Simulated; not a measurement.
# How the conductance of ZrN/AlN/HfN changes with thickness, part 3 of 7

How fast does the current through ZrN/AlN/HfN fall with each added layer? The lower electrode is ZrN rock salt(111), the upper one HfN rock salt(111); the barrier is AlN wurtzite(0001) (whole bilayers). In the first transport cell, after relaxation, the nearest pair of electrode and barrier is N–Al at 2.63 Å, at a slant, at the lower face and Hf–N at 2.12 Å, along the normal, at the upper one. All share a net of side 3.253 Å, which strains the lower electrode by +0.0 %, the upper one by +1.6 % and the barrier by +3.9 %, against typed lattice constants near PBE's. The first steps treat the bulk electrodes alone.

PBE DFT, plane waves, PAW files (the session's first sound run).

So far: The starting structure; Layer spacing of the electrode, electrode ZrN rock salt(111); The strained electrode, electrode HfN rock salt(111).

## (4) Relaxing the interfaces

System of this step: ZrN/AlN/HfN. The cell holds 16 atoms: 2 Zr, 8 N, 4 Al and 2 Hf. Cell: a = 3.253 Å, b = 3.253 Å, c = 35.215 Å, α = 90.0°, β = 90.0°, γ = 120.0°. Vacuum lies along c.

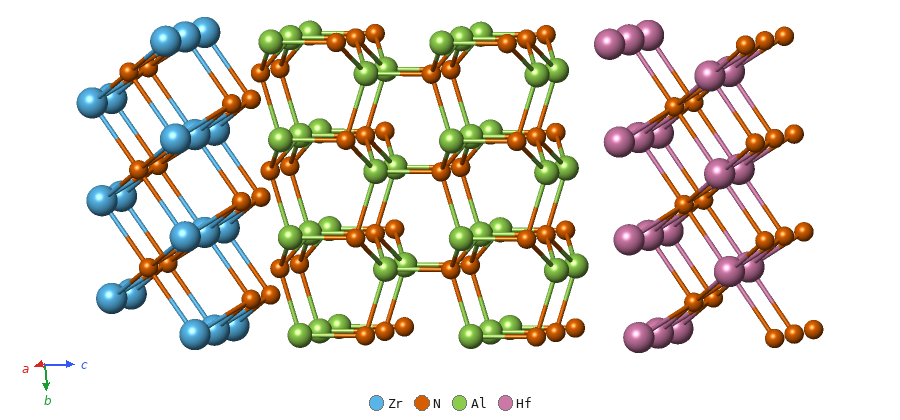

The cell of this step (zirconium blue, nitrogen orange, aluminium green, hafnium pink). Bonds to atoms that aren't drawn are left out. 2×3×1 cells are drawn. Some periodic images of atoms are drawn too.

Tunnelling depends exponentially on distance, so the interfaces are relaxed first. A short slab in vacuum serves: only the barrier and the layers next to it are taken over, and later cells can add or drop layers in the barrier's middle. The dipole correction removes the field that unlike faces would set up across the vacuum.

input.yaml

```yaml
crystal:
  lattice:
    - [3.253, 0.0, 0.0]
    - [-1.6265, 2.8171806385, 0.0]
    - [0.0, 0.0, 35.2149601689]
  atoms:
    - { symbol: Zr, position: [0.33333333, 0.66666667, 0.2271761763] }
    - { symbol: "N", position: [0.66666667, 0.33333333, 0.2648822354] }
    - { symbol: Zr, position: [0.0, 0.0, 0.3025882946] }
    - { symbol: "N", position: [0.33333333, 0.66666667, 0.3402943537] }
    - { symbol: "N", position: [0.66666667, 0.33333333, 0.3715310779] }
    - { symbol: Al, position: [0.0, 0.0, 0.3878896189] }
    - { symbol: "N", position: [0.0, 0.0, 0.4408469295] }
    - { symbol: Al, position: [0.66666667, 0.33333333, 0.4572054705] }
    - { symbol: "N", position: [0.66666667, 0.33333333, 0.5101627811] }
    - { symbol: Al, position: [0.0, 0.0, 0.526521322] }
    - { symbol: "N", position: [0.0, 0.0, 0.5794786326] }
    - { symbol: Al, position: [0.66666667, 0.33333333, 0.5958371736] }
    - { symbol: Hf, position: [0.0, 0.0, 0.6626321589] }
    - { symbol: "N", position: [0.33333333, 0.66666667, 0.6993627138] }
    - { symbol: Hf, position: [0.66666667, 0.33333333, 0.7360932687] }
    - { symbol: "N", position: [0.0, 0.0, 0.7728238237] }
kpoints:
  mp_grid: { grid: [8, 8, 1] }
scf:
  occupations: { method: fermi_dirac, width: 0.1 }
  max_iter: 150
hamiltonian:
  xc: pbe
efield:
  axis: 3
  dipole_correction: true
relax:
  f_tol: 0.04
  max_steps: 60
output:
  forces: true
```

The run is started by

```sh
$ dft run input.yaml --threads 4 --pin off --max-ram 12288MiB --backend cpu --events-out ev --progress --plain --runs-dir out
```

Numbers of over 12 decimals in the logs are rounded to 6 here.

The log of the run:

```text
[...]
Crystal: 16 atoms, lattice volume = 322.720 Å³
Basis set: ecut = 420 eV, 6429 PW (Γ), exchange–correlation on 48×48×480 points (8 copies of the dense FFT grid, shifted against one another)
Bands: 80, of which v1, the nominal top of the filled ones, is band 64 counted from 1 (63 counted from 0)
Symmetry: 6 space group operations
[...]
k-points: 10 of 64 (time reversal used)
[...]
SCF iter   1: F=—  HF=-45043.936025 eV  |F-HF|=—  |Δ(HF+E_count)|=         —  Δρ=2.23e-2  dr2=6.88e1  ethr=1.77e-3  p=-0.093 e·Å  D=-5.24e-2 V/Å  ΔV_dip=1.85 eV  dr2_dipole=8.83e1  V_vac-E_F(+/−)=7.50/5.67 eV  ⟨swp⟩=8.1  Hψ=3969  notcnv=0  defer=14
efield: sawtooth ramp at fractional position 0.9500 (placed from the atoms, in the widest stretch of the axis that holds none; the zero of the levels goes with the place), width 0.1000; the density the first Hamiltonian is built on has a dipole p = -0.093 e·Å; the dipole correction subtracts the counter field D = -5.24e-2 V/Å, which shifts the + side's vacuum level by +1.85 eV against the − side's; the planar-averaged density in the ramp window peaks in size at 1.6e-4 e/Å³
[...]
SCF iter   2: F=—  HF=-45045.093624 eV  |F-HF|=—  |Δ(HF+E_count)|=    1.16e0  Δρ=6.82e-2  dr2=4.47e2  ethr=1.77e-3  p=-0.237 e·Å  D=-1.33e-1 V/Å  ΔV_dip=4.68 eV  dr2_dipole=4.82e2  V_vac-E_F(+/−)=8.72/4.04 eV  ⟨swp⟩=3.5  Hψ=1201  notcnv=0  defer=42  recentre
[...]
SCF iter  14: F=-45043.238157 eV  HF=-45043.238165 eV  |F-HF|=7.62e-6  |Δ(HF+E_count)|=   4.75e-5  Δρ=3.29e-5  dr2=8.09e-6  ethr=3.12e-8  p=-0.179 e·Å  D=-1.00e-1 V/Å  ΔV_dip=3.53 eV  dr2_dipole=1.65e-6  V_vac-E_F(+/−)=8.01/4.48 eV  ⟨swp⟩=4.6  Hψ=3477  notcnv=0
WARN: efield: at this solve's end the planar-averaged density reaches 1.33e-5 e/Å³ inside the ramp window [0.9216, 0.0784] (bound 1e-5 e/Å³); the window's nearer edge stands 5.24 Å from this solve's nearest atom along the axis. Its work functions, free energy, forces, stress, dipole, levels and responses can be off, and this figure does not tell by how much. A short vacuum, a low `basis.ecutwfc` or `basis.ecutrho_ratio` and negative occupations (`scf.occupations.method`) can put density there. See the manual's quickstart, § The vacuum guard
SCF 1 converged in 14 iterations: F = -45043.238157 eV  dr2 = 8.09e-6
[...]
relax step   1: F+E_penalty+E_count = -45043.23815689 eV  Δ(F+E_penalty+E_count) = +0.000e0 eV  max|allowed force component| = 6.100e0 eV/Å  Δτ_max = 0.0000 Å  (14 SCF iters, dr2 threshold 4.00e-5 eV, accepted)
[...]
SCF iter   1: F=—  HF=-45046.737532 eV  |F-HF|=—  |Δ(HF+E_count)|=         —  Δρ=2.67e-2  dr2=1.91e1  ethr=3.10e-3  p=-0.179 e·Å  D=-1.00e-1 V/Å  ΔV_dip=3.53 eV  dr2_dipole=4.88e-1  V_vac-E_F(+/−)=8.21/4.68 eV  ⟨swp⟩=5.5  Hψ=2571  notcnv=0  defer=11
efield: sawtooth ramp at fractional position 0.9500 (handed on by an earlier solve), width 0.1000; the density the first Hamiltonian is built on has a dipole p = -0.179 e·Å; the dipole correction subtracts the counter field D = -1.00e-1 V/Å, which shifts the + side's vacuum level by +3.53 eV against the − side's; the planar-averaged density in the ramp window peaks in size at 1.3e-5 e/Å³
[...]
SCF iter   2: F=—  HF=-45046.459560 eV  |F-HF|=—  |Δ(HF+E_count)|=   2.78e-1  Δρ=2.47e-2  dr2=4.33e0  ethr=3.10e-3  p=-0.081 e·Å  D=-4.54e-2 V/Å  ΔV_dip=1.60 eV  dr2_dipole=2.09e-1  V_vac-E_F(+/−)=6.04/4.44 eV  ⟨swp⟩=3.2  Hψ=1594  notcnv=0  defer=38
[...]
SCF iter   9: F=-45046.059431 eV  HF=-45046.059449 eV  |F-HF|=1.79e-5  |Δ(HF+E_count)|=   2.30e-5  Δρ=4.04e-5  dr2=1.87e-5  ethr=7.81e-8  p=-0.133 e·Å  D=-7.48e-2 V/Å  ΔV_dip=2.63 eV  dr2_dipole=2.73e-6  V_vac-E_F(+/−)=7.20/4.56 eV  ⟨swp⟩=4.0  Hψ=3178  notcnv=0
[...]
SCF 2 converged in 9 iterations: F = -45046.059431 eV  dr2 = 1.87e-5
[...]
relax step   2: F+E_penalty+E_count = -45046.05943123 eV  Δ(F+E_penalty+E_count) = -2.821e0 eV  max|allowed force component| = 4.719e0 eV/Å  Δτ_max = 0.1929 Å  (9 SCF iters, dr2 threshold 1.00e-4 eV, accepted)
SCF iter   1: F=—  HF=-45047.987069 eV  |F-HF|=—  |Δ(HF+E_count)|=         —  Δρ=1.85e-2  dr2=9.38e0  ethr=3.10e-3  p=-0.133 e·Å  D=-7.48e-2 V/Å  ΔV_dip=2.63 eV  dr2_dipole=1.44e0  V_vac-E_F(+/−)=7.27/4.64 eV  ⟨swp⟩=4.0  Hψ=1953  notcnv=0  defer=12
efield: sawtooth ramp at fractional position 0.9466 (placed anew in the vacuum of the place that an earlier solve handed on: the zero of the levels moves with the ramp), width 0.1000; the density the first Hamiltonian is built on has a dipole p = -0.133 e·Å; the dipole correction subtracts the counter field D = -7.48e-2 V/Å, which shifts the + side's vacuum level by +2.63 eV against the − side's; the planar-averaged density in the ramp window peaks in size at 7.2e-6 e/Å³
[...]
SCF iter   2: F=—  HF=-45047.779297 eV  |F-HF|=—  |Δ(HF+E_count)|=   2.08e-1  Δρ=1.54e-2  dr2=3.13e0  ethr=3.10e-3  p=-0.040 e·Å  D=-2.23e-2 V/Å  ΔV_dip=0.79 eV  dr2_dipole=7.64e-1  V_vac-E_F(+/−)=5.37/4.59 eV  ⟨swp⟩=3.0  Hψ=1503  notcnv=0  defer=28
[...]
SCF iter   8: F=-45047.628176 eV  HF=-45047.628187 eV  |F-HF|=1.17e-5  |Δ(HF+E_count)|=   6.37e-7  Δρ=5.32e-5  dr2=1.92e-5  ethr=4.10e-8  p=-0.081 e·Å  D=-4.54e-2 V/Å  ΔV_dip=1.60 eV  dr2_dipole=6.01e-9  V_vac-E_F(+/−)=6.21/4.61 eV  ⟨swp⟩=4.4  Hψ=2541  notcnv=0
SCF 3 converged in 8 iterations: F = -45047.628176 eV  dr2 = 1.92e-5
relax step   3: F+E_penalty+E_count = -45047.62817561 eV  Δ(F+E_penalty+E_count) = -1.569e0 eV  max|allowed force component| = 2.069e0 eV/Å  Δτ_max = 0.1949 Å  (8 SCF iters, dr2 threshold 1.00e-4 eV, accepted)
[... from here on, the SCF cycles and remarks between the steps are left out ...]
relax step   4: F+E_penalty+E_count = -45048.43216023 eV  Δ(F+E_penalty+E_count) = -8.040e-1 eV  max|allowed force component| = 1.152e0 eV/Å  Δτ_max = 0.1942 Å  (8 SCF iters, dr2 threshold 1.00e-4 eV, accepted)
relax step   5: F+E_penalty+E_count = -45048.90411533 eV  Δ(F+E_penalty+E_count) = -4.720e-1 eV  max|allowed force component| = 7.302e-1 eV/Å  Δτ_max = 0.2000 Å  (8 SCF iters, dr2 threshold 1.00e-4 eV, accepted)
relax step   6: F+E_penalty+E_count = -45049.20969862 eV  Δ(F+E_penalty+E_count) = -3.056e-1 eV  max|allowed force component| = 6.462e-1 eV/Å  Δτ_max = 0.2000 Å  (8 SCF iters, dr2 threshold 1.00e-4 eV, accepted)
relax step   7: F+E_penalty+E_count = -45049.54112554 eV  Δ(F+E_penalty+E_count) = -3.314e-1 eV  max|allowed force component| = 9.004e-1 eV/Å  Δτ_max = 0.1961 Å  (7 SCF iters, dr2 threshold 1.00e-4 eV, accepted)
relax step   8: F+E_penalty+E_count = -45049.78235485 eV  Δ(F+E_penalty+E_count) = -2.412e-1 eV  max|allowed force component| = 1.580e0 eV/Å  Δτ_max = 0.1971 Å  (8 SCF iters, dr2 threshold 1.00e-4 eV, accepted)
relax step   9: F+E_penalty+E_count = -45049.92111400 eV  Δ(F+E_penalty+E_count) = -1.388e-1 eV  max|allowed force component| = 8.139e-1 eV/Å  Δτ_max = 0.1926 Å  (8 SCF iters, dr2 threshold 1.00e-4 eV, accepted)
relax step  10: F+E_penalty+E_count = -45049.98280180 eV  Δ(F+E_penalty+E_count) = -6.169e-2 eV  max|allowed force component| = 3.699e-1 eV/Å  Δτ_max = 0.1637 Å  (7 SCF iters, dr2 threshold 1.00e-4 eV, accepted)
relax step  11: F+E_penalty+E_count = -45050.03235198 eV  Δ(F+E_penalty+E_count) = -4.955e-2 eV  max|allowed force component| = 4.867e-1 eV/Å  Δτ_max = 0.2000 Å  (9 SCF iters, dr2 threshold 2.83e-5 eV, accepted)
relax step  12: F+E_penalty+E_count = -45050.08601251 eV  Δ(F+E_penalty+E_count) = -5.366e-2 eV  max|allowed force component| = 3.769e-1 eV/Å  Δτ_max = 0.1441 Å  (9 SCF iters, dr2 threshold 4.89e-5 eV, accepted)
relax step  13: F+E_penalty+E_count = -45050.23765234 eV  Δ(F+E_penalty+E_count) = -1.516e-1 eV  max|allowed force component| = 6.777e-1 eV/Å  Δτ_max = 0.1948 Å  (8 SCF iters, dr2 threshold 8.52e-5 eV, accepted)
relax step  14: F+E_penalty+E_count = -45050.43212366 eV  Δ(F+E_penalty+E_count) = -1.945e-1 eV  max|allowed force component| = 6.074e-1 eV/Å  Δτ_max = 0.1943 Å  (7 SCF iters, dr2 threshold 1.00e-4 eV, accepted)
relax step  15: F+E_penalty+E_count = -45050.63647761 eV  Δ(F+E_penalty+E_count) = -2.044e-1 eV  max|allowed force component| = 5.489e-1 eV/Å  Δτ_max = 0.1948 Å  (8 SCF iters, dr2 threshold 1.00e-4 eV, accepted)
relax step  16: F+E_penalty+E_count = -45050.80749420 eV  Δ(F+E_penalty+E_count) = -1.710e-1 eV  max|allowed force component| = 6.356e-1 eV/Å  Δτ_max = 0.1951 Å  (8 SCF iters, dr2 threshold 1.00e-4 eV, accepted)
relax step  17: F+E_penalty+E_count = -45050.91519352 eV  Δ(F+E_penalty+E_count) = -1.077e-1 eV  max|allowed force component| = 7.471e-1 eV/Å  Δτ_max = 0.2000 Å  (9 SCF iters, dr2 threshold 1.00e-4 eV, accepted)
relax step  18: F+E_penalty+E_count = -45050.93092876 eV  Δ(F+E_penalty+E_count) = -1.574e-2 eV  max|allowed force component| = 4.902e-1 eV/Å  Δτ_max = 0.1344 Å  (8 SCF iters, dr2 threshold 1.00e-4 eV, accepted)
relax step  19: F+E_penalty+E_count = -45050.93756883 eV  Δ(F+E_penalty+E_count) = -6.640e-3 eV  max|allowed force component| = 5.041e-1 eV/Å  Δτ_max = 0.0792 Å  (7 SCF iters, dr2 threshold 1.00e-4 eV, accepted)
relax step  20: F+E_penalty+E_count = -45050.95494909 eV  Δ(F+E_penalty+E_count) = -1.738e-2 eV  max|allowed force component| = 6.609e-2 eV/Å  Δτ_max = 0.0470 Å  (7 SCF iters, dr2 threshold 1.00e-4 eV, accepted)
relax step  21: F+E_penalty+E_count = -45050.95572373 eV  Δ(F+E_penalty+E_count) = -7.746e-4 eV  max|allowed force component| = 4.420e-2 eV/Å  Δτ_max = 0.0130 Å  (9 SCF iters, accepted)
SCF iter   1: F=—  HF=-45050.956117 eV  |F-HF|=—  |Δ(HF+E_count)|=         —  Δρ=3.60e-4  dr2=5.42e-3  ethr=8.55e-6  p=-0.063 e·Å  D=-3.51e-2 V/Å  ΔV_dip=1.23 eV  dr2_dipole=4.68e-3  V_vac-E_F(+/−)=5.76/4.52 eV  ⟨swp⟩=2.0  Hψ=1435  notcnv=0  defer=34
[...]
SCF iter   8: F=-45050.955999 eV  HF=-45050.955999 eV  |F-HF|=5.74e-8  |Δ(HF+E_count)|=   4.59e-8  Δρ=4.06e-6  dr2=5.99e-8  ethr=7.81e-11  p=-0.062 e·Å  D=-3.49e-2 V/Å  ΔV_dip=1.23 eV  dr2_dipole=2.04e-8  V_vac-E_F(+/−)=5.75/4.53 eV  ⟨swp⟩=3.8  Hψ=3426  notcnv=0
SCF 22 converged in 8 iterations: F = -45050.955999 eV  dr2 = 5.99e-8
relax step  22: F+E_penalty+E_count = -45050.95599893 eV  Δ(F+E_penalty+E_count) = -2.752e-4 eV  max|allowed force component| = 1.916e-2 eV/Å  Δτ_max = 0.0047 Å  (8 SCF iters, accepted)
SCF converged after 8 iterations
Free energy (F): -45050.955999 eV
[...]
Internal energy: -45050.758720 eV  (E = F + TS)
E sigma→0 (E₀):  -45050.857359 eV
Entropy (-TS):   -0.197279 eV (-12.330 meV/atom)
Fermi energy:    5.952160 eV
Dipole field:    D = -0.035050 V/Å  (p = -0.062510 e·Å, saw-weighted, corrected)
Work function:   Φ+ = 5.7574 eV   Φ− = 4.5230 eV
Levels:          The Fermi level and band energies are counted from a zero that moves with the ramp; work functions are not
[...]
--- Forces (eV/Å), atoms counted from 1 ---
  atom   1  Zr    -0.00000000    -0.00000000     0.00446358
  atom   2  N      0.00000000     0.00000000    -0.00619585
  atom   3  Zr    -0.00000000    -0.00000000    -0.00333667
  atom   4  N      0.00000000     0.00000000     0.00469317
  atom   5  N     -0.00000000    -0.00000000     0.01915673
  atom   6  Al     0.00000000     0.00000000    -0.01111976
  atom   7  N      0.00000000     0.00000000     0.00094343
  atom   8  Al    -0.00000000    -0.00000000    -0.00516591
  atom   9  N      0.00000000     0.00000000     0.00068089
  atom  10  Al     0.00000000     0.00000000    -0.00092737
  atom  11  N     -0.00000000     0.00000000    -0.00185557
  atom  12  Al    -0.00000000    -0.00000000    -0.00192833
  atom  13  Hf    -0.00000000    -0.00000000    -0.00666163
  atom  14  N      0.00000000     0.00000000     0.00709353
  atom  15  Hf    -0.00000000    -0.00000000     0.00018745
  atom  16  N      0.00000000     0.00000000    -0.00007761
  max |Σ_I F_I| component: 4.99e-5 eV/Å
--- Relaxed structure (22 steps of the walk, 22 accepted, 0 SCFs on fresh bases) ---
  F+E_penalty+E_count = -45050.95599893 eV   max|allowed force component| = 1.916e-2 eV/Å
  atoms:
    - { symbol: Zr, position: [0.333333, 0.666667, 0.216443] }
    - { symbol: N, position: [0.666667, 0.333333, 0.253085] }
    - { symbol: Zr, position: [-5.0005456842816e-17, 3.46944695195347e-17, 0.292375] }
    - { symbol: N, position: [0.333333, 0.666667, 0.324882] }
    - { symbol: N, position: [0.666667, 0.333333, 0.393578] }
    - { symbol: Al, position: [-5.0861397991557864e-17, 3.469446951953617e-17, 0.376964] }
    - { symbol: N, position: [-1.0049001948189001e-17, 3.4694469519536074e-17, 0.463879] }
    - { symbol: Al, position: [0.666667, 0.333333, 0.447460] }
    - { symbol: N, position: [0.666667, 0.333333, 0.534037] }
    - { symbol: Al, position: [-4.82773854832199e-17, 3.4694469519536025e-17, 0.517746] }
    - { symbol: N, position: [-9.575079910400406e-18, 3.469446951953593e-17, 0.602905] }
    - { symbol: Al, position: [0.666667, 0.333333, 0.587919] }
    - { symbol: Hf, position: [-3.7289552740573455e-17, 3.469446951953283e-17, 0.662999] }
    - { symbol: N, position: [0.333333, 0.666667, 0.694728] }
    - { symbol: Hf, position: [0.666667, 0.333333, 0.742331] }
    - { symbol: N, position: [-4.8341169167117414e-17, 3.4694469519532814e-17, 0.763995] }
```

Wall time 2 min (4 threads of Arm Neoverse V2, shared host); peak memory 0.95 GiB; 7.7 min of CPU time.

The steps of the relaxation:

```tsv
step	energy less that of the first step (eV)	largest force component (eV/Å)
1	0.0000	6.0998
2	-2.8213	4.7194
3	-4.3900	2.0689
4	-5.1940	1.1516
5	-5.6660	0.7302
6	-5.9715	0.6462
7	-6.3030	0.9004
8	-6.5442	1.5802
9	-6.6830	0.8139
10	-6.7446	0.3699
11	-6.7942	0.4867
12	-6.8479	0.3769
13	-6.9995	0.6777
14	-7.1940	0.6074
15	-7.3983	0.5489
16	-7.5693	0.6356
17	-7.6770	0.7471
18	-7.6928	0.4902
19	-7.6994	0.5041
20	-7.7168	0.0661
21	-7.7176	0.0442
22	-7.7178	0.0192
```

The run keeps the 6 symmetry operations that it works with, so distortions that break them were not tested.

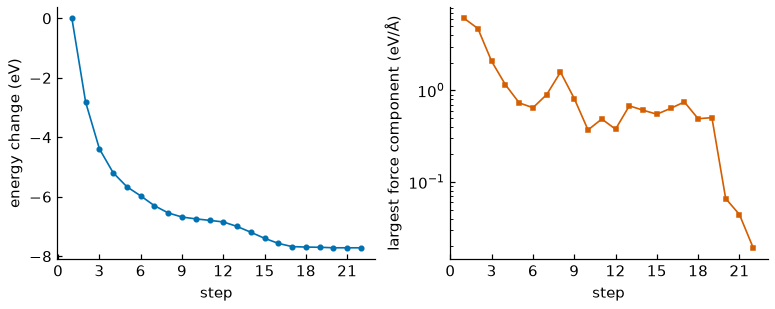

Energy and largest force along the relaxation.

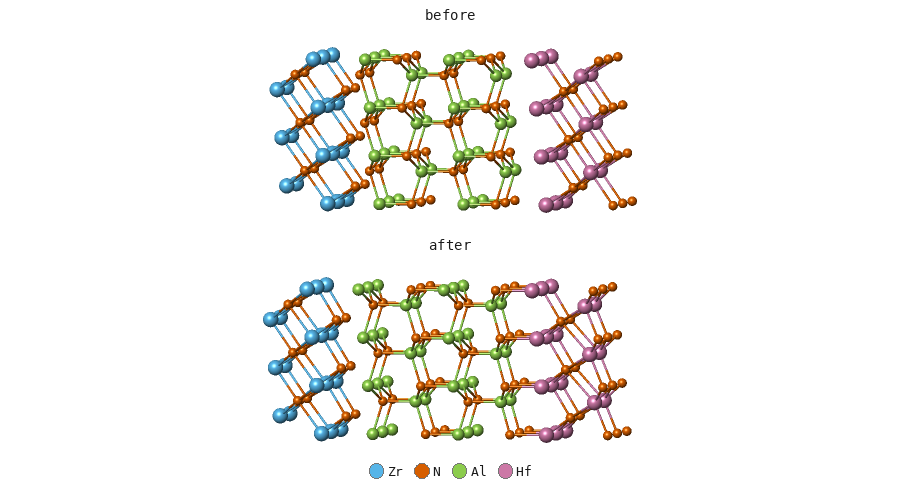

Before and after, at one scale. Bonds to atoms that aren't drawn are left out.

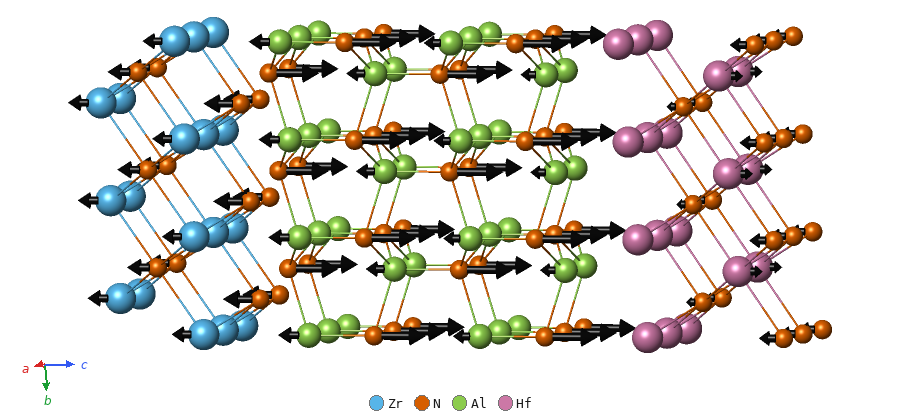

Displacements in the relaxation, exaggerated; the longest in the cell stands for 0.84 Å. Bonds to atoms that aren't drawn are left out. 2×3×1 cells are drawn. Some periodic images of atoms are drawn too.

The atoms that moved most (Å):

```tsv
atom	dx	dy	dz	length
N9	0.000	0.000	0.841	0.841
N11	0.000	0.000	0.825	0.825
N7	0.000	0.000	0.811	0.811
N5	0.000	0.000	0.776	0.776
N4	0.000	0.000	-0.543	0.543
N2	0.000	0.000	-0.415	0.415
Al6	0.000	0.000	-0.385	0.385
Zr1	0.000	0.000	-0.378	0.378
```

The relaxed structure:

```cif
data_structure
_symmetry_space_group_name_H-M 'P 1'
_symmetry_Int_Tables_number 1
_cell_length_a 3.2530
_cell_length_b 3.2530
_cell_length_c 35.2150
_cell_angle_alpha 90.000
_cell_angle_beta 90.000
_cell_angle_gamma 120.000
_cell_volume 322.72
loop_
_atom_site_label
_atom_site_type_symbol
_atom_site_fract_x
_atom_site_fract_y
_atom_site_fract_z
_atom_site_occupancy
Zr1 Zr 0.33333 0.66667 0.21644 1
N2 N 0.66667 0.33333 0.25308 1
Zr3 Zr 0.00000 0.00000 0.29237 1
N4 N 0.33333 0.66667 0.32488 1
N5 N 0.66667 0.33333 0.39358 1
Al6 Al 0.00000 0.00000 0.37696 1
N7 N 0.00000 0.00000 0.46388 1
Al8 Al 0.66667 0.33333 0.44746 1
N9 N 0.66667 0.33333 0.53404 1
Al10 Al 0.00000 0.00000 0.51775 1
N11 N 0.00000 0.00000 0.60290 1
Al12 Al 0.66667 0.33333 0.58792 1
Hf13 Hf 0.00000 0.00000 0.66300 1
N14 N 0.33333 0.66667 0.69473 1
Hf15 Hf 0.66667 0.33333 0.74233 1
N16 N 0.00000 0.00000 0.76400 1
```

Numbers from this step:

* free energy: -45050.9560 eV
* Fermi energy: 5.952 eV

The largest force component on a free atom ends at 0.019 eV/Å. At one or more of this run's solves the program warned of density in the dipole ramp over its bound, where dipole, forces and levels can be off.

(Continued in part 4 of 7.)

[Logs are printed without paths, hosts, clocks, repeated set-up lines and the standing remarks that a program may print on its own settings, such as how far it seeks lower states.]

[Hosts, paths, dates, database ids (printed as entryN), source tags and the programs' standing remarks are cut or masked in the printed files.]
